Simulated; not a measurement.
**ZrPbO3 (model cell, started as cubic perovskite with Zr in the octahedra): following an unstable mode**

Aim: this structure of ZrPbO3 (model cell, started as cubic perovskite with Zr in the octahedra) is to be tested for unstable modes, and one is followed downhill.

Main program and level: unnamed code; DFT LDA, scalar-relativistic, plane waves, PAW; PAW set soft_1.

### 1. Starting point

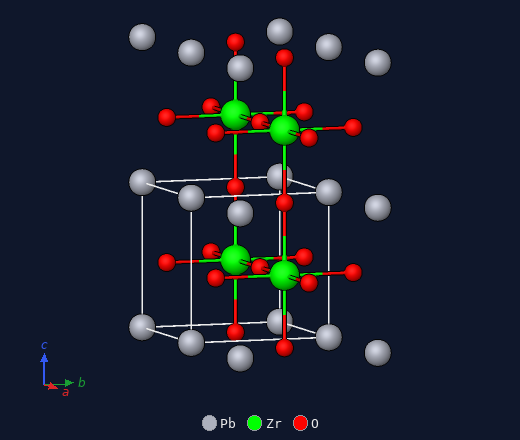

The starting structure, seen slightly off an axis (lead light grey, zirconium green, oxygen red). 2×1×2 cells are drawn. Some periodic images of atoms are drawn too.

Structure file:

```cif
data_structure
_symmetry_space_group_name_H-M 'P 1'
_symmetry_Int_Tables_number 1
_cell_length_a 4.1084
_cell_length_b 4.1084
_cell_length_c 4.1084
_cell_angle_alpha 90.000
_cell_angle_beta 90.000
_cell_angle_gamma 90.000
_cell_volume 69.35
loop_
_atom_site_label
_atom_site_type_symbol
_atom_site_fract_x
_atom_site_fract_y
_atom_site_fract_z
_atom_site_occupancy
Pb1 Pb 0.00000 0.00000 0.00000 1
Zr2 Zr 0.50000 0.50000 0.50000 1
O3 O 0.50000 0.50000 0.00000 1
O4 O 0.50000 0.00000 0.50000 1
O5 O 0.00000 0.50000 0.50000 1
```

### 2. Response at finite wavevector

The cell comes from relaxations at this level that are not shown. Stability and thermal properties need the whole zone. Linear response on a 4×4×4 q mesh gives force constants as far as a supercell of that size would, and the tensors from the zone-centre run are typed in so that the long-range dipole term is interpolated apart.

input.yaml

```yaml
crystal:
  lattice:
    - [4.108431557, 0.0, 0.0]
    - [0.0, 4.108431557, 0.0]
    - [0.0, 0.0, 4.108431557]
  atoms:
    - { symbol: Pb, position: [0.0, 0.0, 0.0] }
    - { symbol: Zr, position: [0.5, 0.5, 0.5] }
    - { symbol: O, position: [0.5, 0.5, 0.0] }
    - { symbol: O, position: [0.5, 0.0, 0.5] }
    - { symbol: O, position: [0.0, 0.5, 0.5] }
kpoints:
  mp_grid: { grid: [12, 12, 12] }
hamiltonian:
  xc: lda
  pseudopotentials: { kind: paw, paw: { folder: soft_1 }, xc_functional: pbe }
scf:
  occupations: { method: fixed }
output:
  eigenvalues: true
phonons:
  method: dfpt
  qmesh: [4, 4, 4]
  temperatures: { t_max: 1000, t_step: 50 }
  qpath:
    path:
      - [[0.0, 0.0, 0.0], [0.0, 0.5, 0.0], [0.5, 0.5, 0.0], [0.0, 0.0, 0.0], [0.5, 0.5, 0.5], [0.0, 0.5, 0.0]]
      - [[0.5, 0.5, 0.5], [0.5, 0.5, 0.0]]
    npoints: 10
  non_analytic_term:
    high_frequency_dielectric_tensor: [[6.9289, 0.0, 0.0], [0.0, 6.9289, 0.0], [0.0, 0.0, 6.9289]]
    born_effective_charges:
      - { species: Pb, tensor: [[3.9224, 0.0, 0.0], [0.0, 3.9224, 0.0], [0.0, 0.0, 3.9224]] }
      - { species: Zr, tensor: [[5.9156, 0.0, 0.0], [0.0, 5.9156, 0.0], [0.0, 0.0, 5.9156]] }
      - { species: O, tensor: [[-2.4858, 0.0, 0.0], [0.0, -2.4858, 0.0], [0.0, 0.0, -4.8664]] }
      - { species: O, tensor: [[-2.4858, 0.0, 0.0], [0.0, -4.8664, 0.0], [0.0, 0.0, -2.4858]] }
      - { species: O, tensor: [[-4.8664, 0.0, 0.0], [0.0, -2.4858, 0.0], [0.0, 0.0, -2.4858]] }
    source: "zone-centre run at this cell"
```

Run with:

```
dft run input.yaml --threads 4 --pin off --max-ram 16384MiB --backend cpu --events-out ev --progress --plain --runs-dir out
```

Numbers of over 12 decimals in the logs are rounded to 6 here.

Log:

```text
Engine: dft, aarch64-unknown-linux-gnu
Pseudopotentials: kind: paw
Pseudopotential: Pb, paw, valence charge 14, recommended cutoff 420 eV (normal), soft_1/Pb.paw
Pseudopotential: Zr, paw, valence charge 12, recommended cutoff 420 eV (normal), soft_1/Zr.paw
Pseudopotential: O, paw, valence charge 6, recommended cutoff 420 eV (normal), soft_1/O.paw
Functional definition: SPW92
  exchange = slater_x
  correlation = pw_c
Crystal: 5 atoms, lattice volume = 69.347 Å³
Basis set: ecut = 420 eV, 1357 PW (Γ), exchange–correlation on 60×60×60 points (8 copies of the dense FFT grid, shifted against one another)
Bands: 27, of which v1, the nominal top of the filled ones, is band 22 counted from 1 (21 counted from 0)
Symmetry: 48 space group operations
k-points: 84 of 1728
Non-local potential: Pb, projectors of the file, l = 0: 2, l = 1: 2, l = 2: 2, l = 3: 1
Non-local potential: Zr, projectors of the file, l = 0: 3, l = 1: 2, l = 2: 2, l = 3: 1
Non-local potential: O, projectors of the file, l = 0: 2, l = 1: 2, l = 2: 1
PAW form: soft (Blöchl's): semilocal exchange-correlation on the pseudo side does not see the compensation charge
PAW frozen core: Pb, regenerated for the run's functional, and the local potential with it (the file was generated under x = pbe(κ = 0.804, μ = 0.219515), c = pbe(β = 0.066725))
PAW frozen core: Zr, regenerated for the run's functional, and the local potential with it (the file was generated under x = pbe(κ = 0.804, μ = 0.219515), c = pbe(β = 0.066725))
PAW frozen core: O, regenerated for the run's functional, and the local potential with it (the file was generated under x = pbe(κ = 0.804, μ = 0.219515), c = pbe(β = 0.066725))
PAW one-centre angular grid: Pb, 590 points (default); XC on 64 Gauss nodes
PAW one-centre angular grid: Zr, 590 points (default); XC on 64 Gauss nodes
PAW one-centre angular grid: O, 110 points (default); XC on 64 Gauss nodes
Initial density: superposition of atomic densities (chi_scale 0.1, normalization cell, long waves kept (reshape's long-wave potential 0.00 eV rms))
Initial wavefunctions: pseudopotential atomic-orbital guess
Functional: x = slater, c = lda
SCF iter   1: F=—  HF=-17353.761290 eV  |F-HF|=—  |Δ(HF+E_count)|=         —  Δρ=5.74e-2  dr2=4.06e0  ethr=3.10e-3  ⟨swp⟩=4.5  Hψ=8355  notcnv=0  defer=205
preconditioner: auto → Resta (q_TF=auto, 2.529 Å⁻¹)  ε∞=4.4  [insulator: Δε(μ)=2.468 eV  Ē_g=15.656 eV  n_scr=18 (ndim 8)  ℏωp=28.9 eV  f_vac=0.000  ε∞_Penn≈4.4]
SCF iter   2: F=—  HF=-17352.718992 eV  |F-HF|=—  |Δ(HF+E_count)|=    1.04e0  Δρ=3.27e-2  dr2=1.18e0  ethr=3.10e-3  ⟨swp⟩=3.2  Hψ=4682  notcnv=0  defer=163
SCF iter   3: F=—  HF=-17352.307646 eV  |F-HF|=—  |Δ(HF+E_count)|=   4.11e-1  Δρ=1.63e-2  dr2=2.03e-1  ethr=2.69e-3  ⟨swp⟩=2.9  Hψ=4128  notcnv=0  defer=196
SCF iter   4: F=—  HF=-17352.259142 eV  |F-HF|=—  |Δ(HF+E_count)|=   4.85e-2  Δρ=4.53e-3  dr2=8.39e-3  ethr=4.62e-4  ⟨swp⟩=2.7  Hψ=3663  notcnv=0  defer=240
SCF iter   5: F=—  HF=-17352.257696 eV  |F-HF|=—  |Δ(HF+E_count)|=   1.45e-3  Δρ=6.90e-4  dr2=4.45e-4  ethr=1.91e-5  ⟨swp⟩=2.1  Hψ=3627  notcnv=0  defer=242
SCF iter   6: F=—  HF=-17352.257645 eV  |F-HF|=—  |Δ(HF+E_count)|=   5.07e-5  Δρ=2.00e-4  dr2=2.91e-5  ethr=1.01e-6  ⟨swp⟩=2.5  Hψ=3489  notcnv=0  defer=239
SCF iter   7: F=—  HF=-17352.257642 eV  |F-HF|=—  |Δ(HF+E_count)|=   3.24e-6  Δρ=4.08e-5  dr2=1.38e-6  ethr=6.61e-8  ⟨swp⟩=2.1  Hψ=3106  notcnv=0  defer=192
SCF iter   8: F=—  HF=-17352.257641 eV  |F-HF|=—  |Δ(HF+E_count)|=   1.31e-6  Δρ=4.37e-6  dr2=1.37e-8  ethr=3.13e-9  ⟨swp⟩=2.0  Hψ=3230  notcnv=0  defer=99
SCF iter   9: F=—  HF=-17352.257641 eV  |F-HF|=—  |Δ(HF+E_count)|=   1.43e-9  Δρ=9.10e-7  dr2=5.37e-10  ethr=3.12e-11  ⟨swp⟩=2.0  Hψ=3606  notcnv=0  defer=99
SCF iter  10: F=—  HF=-17352.257641 eV  |F-HF|=—  |Δ(HF+E_count)|=  1.09e-10  Δρ=1.25e-7  dr2=1.09e-11  ethr=1.22e-12  ⟨swp⟩=1.5  Hψ=2591  notcnv=0  defer=99
SCF iter  11: F=-17352.257641 eV  HF=-17352.257641 eV  |F-HF|=0.00e0  |Δ(HF+E_count)|=  3.64e-12  Δρ=2.11e-8  dr2=2.06e-13  ethr=1.00e-12  ⟨swp⟩=11.6  Hψ=12885  notcnv=0
SCF 1 converged in 11 iterations: F = -17352.257641 eV  dr2 = 2.06e-13
  greatest PAW one-centre occupation: 0.995 electrons in one spin orbital (limit 2), on the Zr atom at site 1 (counted from 0), in its partial waves of l = 0
NSCF: frozen V_eff on 84 k-points
NSCF: frozen V_eff on 343 k-points
DFPT response loops at q = (0, 0, 0) (fractional): preconditioner auto → none (the input reference at scf.mixing.eps_inf says where Resta's filter doesn't serve); β = 0.50; Broyden in place of MSR1
NSCF: frozen V_eff on 1176 k-points
DFPT response loops at q = (0, 0, 0.25) (fractional): preconditioner auto → Resta (q_TF=auto, 2.529 Å⁻¹)  ε∞=5.0 (no band partly filled); β = 1.00, the filter's whole step (`scf.mixing.beta` (0.50) is not read by the response loops at its default; to damp them type it under 1.00, their step now; it binds the ground state too); Broyden in place of MSR1
NSCF: frozen V_eff on 686 k-points
DFPT response loops at q = (0, 0, -0.5) (fractional): mixed as the last ones told, above
NSCF: frozen V_eff on 2016 k-points
DFPT response loops at q = (0, 0.25, 0.25) (fractional): mixed as the last ones told, above
NSCF: frozen V_eff on 1176 k-points
DFPT response loops at q = (0, 0.25, -0.5) (fractional): mixed as the last ones told, above
NSCF: frozen V_eff on 686 k-points
DFPT response loops at q = (0, -0.5, -0.5) (fractional): mixed as the last ones told, above
NSCF: frozen V_eff on 3456 k-points
DFPT response loops at q = (0.25, 0.25, 0.25) (fractional): mixed as the last ones told, above
NSCF: frozen V_eff on 2016 k-points
DFPT response loops at q = (0.25, 0.25, -0.5) (fractional): mixed as the last ones told, above
NSCF: frozen V_eff on 1176 k-points
DFPT response loops at q = (0.25, -0.5, -0.5) (fractional): mixed as the last ones told, above
NSCF: frozen V_eff on 686 k-points
DFPT response loops at q = (-0.5, -0.5, -0.5) (fractional): mixed as the last ones told, above
SCF converged after 11 iterations
Free energy (F): -17352.257641 eV
Harris-Foulkes:  -17352.257641 eV  (|F-HF|=0.00e0)
Internal energy: -17352.257641 eV  (E = F + TS)
E sigma→0 (E₀):  -17352.257641 eV
Fermi energy:    9.786113 eV
--- Per-component energies (eV) ---
  E_band       = -110.516276
  E_kinetic    = 1113.215504
  E_local      = -2391.420308  (includes V_loc(G=0)·N_el)
  E_nonlocal   = 548.242943
  E_hartree    = 855.115358
  E_xc         = -572.310982
  E_vxc        = -596.719399  (∫ρ·V_xc dr)
  E_paw        = -13398.300134  (= ΣΔE_a)
  E_vpaw       = -494.068081  (= ΣTr[D̂ρ^β])
  E_aug_tail   = 0.002343  (compensation charges beyond the density's cutoff)
  E_ewald      = -3507.385905
  E_core_change = 0.583541  (= ΣΔE_core)
  E_smearing   = -0.000000  (= −TS)
  E_closure    = 0.000000  (closes the sum)
  Σ components = -17352.257641   (vs F -17352.257641, Δ=0.00e0)
--- Band table (eV; the first three rows and the last of 84) ---
  k-point 0: bands = [... 18 lower, 8.6921, 9.4279, 9.4279, 9.4279, 13.5092, 13.5092, 13.5092, 16.3548, ... 1 higher]
  k-point 1: bands = [... 18 lower, 8.6745, 9.2114, 9.4125, 9.4125, 13.5120, 13.6604, 13.6604, 15.9185, ... 1 higher]
  k-point 2: bands = [... 18 lower, 8.6271, 8.7801, 9.3865, 9.3865, 13.5198, 14.0505, 14.0505, 15.0317, ... 1 higher]
  k-point 83: bands = [... 18 lower, 6.2055, 9.7360, 9.7360, 9.7360, 15.5405, 15.5405, 15.5405, 17.2421, ... 1 higher]
--- Phonons (Γ-DFPT): 4 representative perturbations + reference (Σ response iterations 13) ---
  ASR residual: 9.928e-6 → 0.000e0 eV/Å²; symmetrization residual: 2.023e-6 eV/Å²
  ASR residual per site (eV/Å²): 3.27e-6 5.32e-6 9.93e-6 9.93e-6 9.93e-6
  Γ frequencies (cm⁻¹): -143.31 -143.31 -143.31 0.00 0.00 0.00 27.72 27.72 27.72 152.58 152.58 152.58 575.33 575.33 575.33
--- Phonons (arbitrary-q DFPT): 10 irreducible q on the 4×4×4 mesh ---
  q = [0.0000, 0.0000, 0.0000] (star 1, of the zone-centre solve; hermiticity 2.35e-7, symmetrization 6.06e-13): -143.31 -143.31 -143.31 -0.00 0.00 0.00 27.72 27.72 27.72 152.58 152.58 152.58 575.33 575.33 575.33
  q = [0.0000, 0.0000, 0.2500] (star 6, 9 solved perturbations in 4536 linear systems a pass and spin channel, the states on 588 of 1728 k-point pairs; hermiticity 1.95e-7, symmetrization 1.62e-13): -104.58 -104.58 28.37 28.37 74.76 87.41 118.29 118.29 157.30 157.30 169.66 348.49 573.40 573.40 747.36
  q = [0.0000, 0.0000, -0.5000] (star 3, 9 solved perturbations in 2646 linear systems a pass and spin channel, the states on 343 of 1728 k-point pairs; hermiticity 1.53e-7, symmetrization 1.46e-13): -58.62 -58.62 35.05 35.05 92.44 114.73 134.49 134.49 190.15 190.15 211.45 381.54 571.01 571.01 773.02
  q = [0.0000, 0.2500, 0.2500] (star 12, 9 solved perturbations in 7686 linear systems a pass and spin channel, the states on 1008 of 1728 k-point pairs; hermiticity 2.09e-7, symmetrization 2.31e-13): -133.35 -79.89 -68.11 18.02 93.59 105.66 145.86 151.67 162.51 217.83 244.61 348.06 571.08 609.63 777.92
  q = [0.0000, 0.2500, -0.5000] (star 12, 15 solved perturbations on 588 of 1728 k-point pairs; hermiticity 1.90e-7, symmetrization 8.51e-15): -134.04 -70.39 -68.25 -41.54 108.87 123.49 155.32 163.90 199.55 245.25 282.56 367.59 568.42 615.44 801.40
  q = [0.0000, -0.5000, -0.5000] (star 3, 9 solved perturbations in 2646 linear systems a pass and spin channel, the states on 343 of 1728 k-point pairs; hermiticity 1.76e-7, symmetrization 7.15e-14): -187.26 -99.48 -99.48 -17.90 116.79 139.01 139.01 207.95 207.95 314.08 314.08 353.40 565.54 629.82 827.51
  q = [0.2500, 0.2500, 0.2500] (star 8, 4 solved perturbations in 4536 linear systems a pass and spin channel, the states on 1728 of 1728 k-point pairs; hermiticity 1.46e-7, symmetrization 2.56e-13): -121.71 -115.78 -115.78 -11.88 -11.88 27.14 215.41 215.41 217.06 247.93 247.93 338.99 605.51 605.51 803.85
  q = [0.2500, 0.2500, -0.5000] (star 12, 9 solved perturbations in 7686 linear systems a pass and spin channel, the states on 1008 of 1728 k-point pairs; hermiticity 2.00e-7, symmetrization 1.27e-13): -143.18 -119.58 -93.44 -55.81 -51.80 40.70 214.85 228.20 258.41 264.61 282.14 350.09 601.43 615.99 823.73
  q = [0.2500, -0.5000, -0.5000] (star 6, 9 solved perturbations in 4536 linear systems a pass and spin channel, the states on 588 of 1728 k-point pairs; hermiticity 1.38e-7, symmetrization 2.99e-13): -190.06 -135.10 -135.10 -40.69 -40.69 -33.80 227.16 263.89 263.89 310.58 310.58 327.97 603.12 624.74 843.51
  q = [-0.5000, -0.5000, -0.5000] (star 1, 4 solved perturbations in 931 linear systems a pass and spin channel, the states on 343 of 1728 k-point pairs; hermiticity 2.07e-8, symmetrization 2.65e-13): -192.97 -192.97 -192.97 -55.14 -55.14 -55.14 296.16 296.16 296.16 302.67 302.67 302.67 619.61 619.61 857.66
  sum rule: each row above includes the acoustic sum rule's correction from the zone centre's row sums; it moved no ω² by more than (0.41 cm⁻¹)²
  mesh force constants: q→R imaginary residual 1.43e-18; ASR residual 9.928e-6 → 0.000e0 eV/Å²; symmetrization residual 2.487e-14 eV/Å²
  interpolated dispersion: 63 rows × 15 modes
  density of states and harmonic sums: on the 16×16×16 q-mesh, interpolated from the force constants of a 4×4×4 supercell (with the dipole–dipole term of supplied tensors)
  largest difference from the sums on the solved wave vectors: F 4.42e-2 eV, S 6.28e-5 and C_V 1.88e-5 eV/K
  zero-point energy: 0.220577 eV/cell   skipped modes (ω ≤ 0): 642, of them read as no rigid motion or as one in doubt: 639 (3.878e0 modes/cell left out, lowest -192.97 cm⁻¹)   left out of the sums: 2.59e-1 of the cell's modes: C_V's classical limit lies that fraction below 3 k_B per atom; for a crystal, a wire or a layer, F and S can be off by more, and a phonons.interpolated_qmesh denser along its periods is the remedy for the sampling
```

Elapsed: 40 min, on 4 threads of Arm Neoverse V1, shared host; peak memory 6.9 GiB.

The column dr2 measures how far the density is from self-consistency, as an energy; F and HF (Harris–Foulkes) agree once it is small.

This step gave:

* gap on the k-mesh: 2.365 eV
* volume per atom: 13.87 Å³
* sum-rule residual before enforcement: 9.93e-6 eV/Å²
* lowest frequency on the path: -193.0 cm⁻¹
* point group: m-3m
* highest frequency on the path or at a solved wavevector: 857.7 cm⁻¹
* highest optical mode at the zone centre (no LO-TO term): 575.3 cm⁻¹
* lowest optical zone-centre mode: -143.3 cm⁻¹
* lowest mode on the q mesh (acoustic modes at Γ apart): -193.0 cm⁻¹

Frequencies (cm⁻¹) solved at each irreducible wavevector; negative means imaginary. Frequencies by wavevector, by row:

```
q in reciprocal lattice units  star  mode 1  mode 2  mode 3  mode 4  mode 13  mode 14  mode 15
                        0 0 0     1  -143.3  -143.3  -143.3       0    575.3    575.3    575.3
                     0 0 0.25     6  -104.6  -104.6    28.4    28.4    573.4    573.4    747.4
                     0 0 -0.5     3   -58.6   -58.6      35      35      571      571      773
                  0 0.25 0.25    12  -133.3   -79.9   -68.1      18    571.1    609.6    777.9
                  0 0.25 -0.5    12    -134   -70.4   -68.2   -41.5    568.4    615.4    801.4
                  0 -0.5 -0.5     3  -187.3   -99.5   -99.5   -17.9    565.5    629.8    827.5
               0.25 0.25 0.25     8  -121.7  -115.8  -115.8   -11.9    605.5    605.5    803.9
               0.25 0.25 -0.5    12  -143.2  -119.6   -93.4   -55.8    601.4      616    823.7
               0.25 -0.5 -0.5     6  -190.1  -135.1  -135.1   -40.7    603.1    624.7    843.5
               -0.5 -0.5 -0.5     1    -193    -193    -193   -55.1    619.6    619.6    857.7
```

Interpolated from a 4×4×4 q mesh, with the LO-TO term (at Γ the limit along the path; where Γ stands inside the path, tables give the limit on arrival). Phonon branches along the path, in cm⁻¹:

```
    point  branch 1  branch 2  branch 3  branch 4  branch 12  branch 13  branch 14  branch 15
        Γ      -143      -143         0         0        320        575        575        708
        X       -59       -59        35        35        382        571        571        773
        M      -187      -100      -100       -18        353        566        630        828
        Γ      -143      -143         0         0        320        575        575        708
        R      -193      -193      -193       -55        303        620        620        858
        X       -59       -59        35        35        382        571        571        773
jump to R      -193      -193      -193       -55        303        620        620        858
        M      -187      -100      -100       -18        353        566        630        828
```

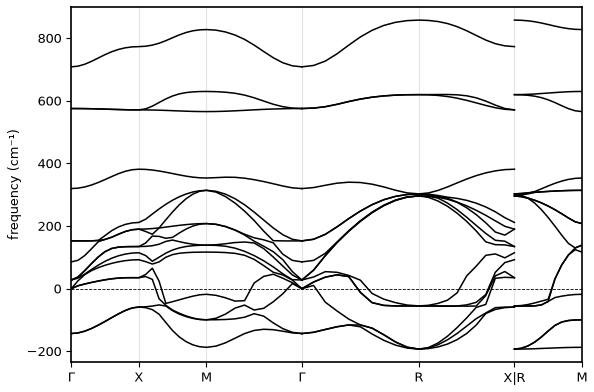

Phonon branches along the path.

Symmetry leaves 10 wavevectors to solve. The lowest mode among them, the acoustic zeros apart, lies at q = (-0.5, -0.5, -0.5) and is imaginary, 193.0i cm⁻¹, so the energy falls along it.

### 3. The mode frozen in, largest atomic shift 0 Å

The mode followed lies at q = (-0.5, -0.5, -0.5) with frequency 193.0i cm⁻¹ and is 3-fold degenerate, the softest among the wavevectors solved. At small amplitude the distorted cell has space group no. 167 by a symmetry search on the positions. The undistorted cell that holds it gives the zero of energy on the same k mesh.

System of this step: ZrPbO3 (model cell, started as cubic perovskite with Zr in the octahedra). It takes space group Pm-3m (No. 221, cubic). Conventional cell: a = 4.108 Å, b = 4.108 Å, c = 4.108 Å, α = 90.00°, β = 90.00°, γ = 90.00°. Nearest to Pb lie 12 O at 2.91 Å. Nearest to Zr lie 6 O at 2.05 Å. Nearest to O lie 2 Zr at 2.05 Å. Farther neighbours and most contacts between anions are not listed.

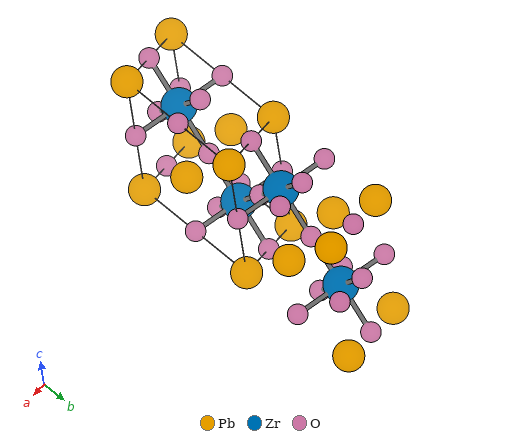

The cell of this step (lead orange, zirconium blue, oxygen pink). 1×2×1 cells are drawn. Some periodic images of atoms are drawn too.

input.yaml

```yaml
crystal:
  lattice:
    - [4.108431557, 4.108431557, 0.0]
    - [4.108431557, 0.0, 4.108431557]
    - [4.108431557, 0.0, -4.108431557]
  atoms:
    - { symbol: Pb, position: [0.0, 0.0, 0.0] }
    - { symbol: Pb, position: [0.0, 0.5, 0.5] }
    - { symbol: Zr, position: [0.5, 0.25, 0.75] }
    - { symbol: Zr, position: [0.5, 0.75, 0.25] }
    - { symbol: O, position: [0.5, 0.0, 0.0] }
    - { symbol: O, position: [0.5, 0.5, 0.5] }
    - { symbol: O, position: [0.0, 0.5, 0.0] }
    - { symbol: O, position: [0.0, 0.0, 0.5] }
    - { symbol: O, position: [0.5, 0.0, 0.5] }
    - { symbol: O, position: [0.5, 0.5, 0.0] }
kpoints:
  mp_grid: { grid: [8, 8, 8] }
hamiltonian:
  xc: lda
  pseudopotentials: { kind: paw, paw: { folder: soft_1 }, xc_functional: pbe }
scf:
  occupations: { method: gaussian, width: 0.02 }
output:
  forces: true
  stress: true
  eigenvalues: true
```

Log:

```text
[...]
Crystal: 10 atoms, lattice volume = 138.694 Å³
Basis set: ecut = 420 eV, 2733 PW (Γ)
Bands: 54, of which v1, the nominal top of the filled ones, is band 44 counted from 1 (43 counted from 0)
Symmetry: 96 space group operations
[...]
k-points: 29 of 512
[...]
k-point 0: bands = [... 40 lower, 9.4278, 9.7359, 9.7359, 9.7359, 13.5091, 13.5091, 13.5091, 15.5405, ... 4 higher]
  k-point 1: bands = [... 40 lower, 9.3220, 9.6740, 9.6740, 9.6915, 13.6524, 13.6921, 13.6921, 15.0774, ... 4 higher]
  k-point 2: bands = [... 40 lower, 9.0587, 9.4956, 9.4956, 9.5671, 13.8944, 14.0993, 14.1662, 14.1662, ... 4 higher]
  k-point 28: bands = [... 40 lower, 9.1728, 9.1728, 9.3538, 9.3538, 13.2826, 13.2826, 14.6046, 14.6046, ... 4 higher]
[key lines of the parts left out:]
SCF converged after 7 iterations
Free energy (F): -34704.515210 eV
Fermi energy:    10.968769 eV
P = ⅓ Tr σ = -0.0028 GPa (-0.028 kbar)
```

Wall time 3.5 s (4 threads); peak memory 0.55 GiB.

This step gave:

| Item | Value |
| --- | --- |
| pressure | -0.002793 GPa |
| energy from the undistorted cell | 0 meV/atom |

At this level the gap is 2.37 eV on the k-mesh of the self-consistent run, which can miss the band edges.

[end of part 1 of 2]

[Logs are printed without paths, hosts, clocks, repeated set-up lines and the standing remarks that a program may print on its own settings, such as how far it seeks lower states.]

[Hosts, paths, dates, database ids (printed as entryN), source tags and the programs' standing remarks are cut or masked in the printed files.]
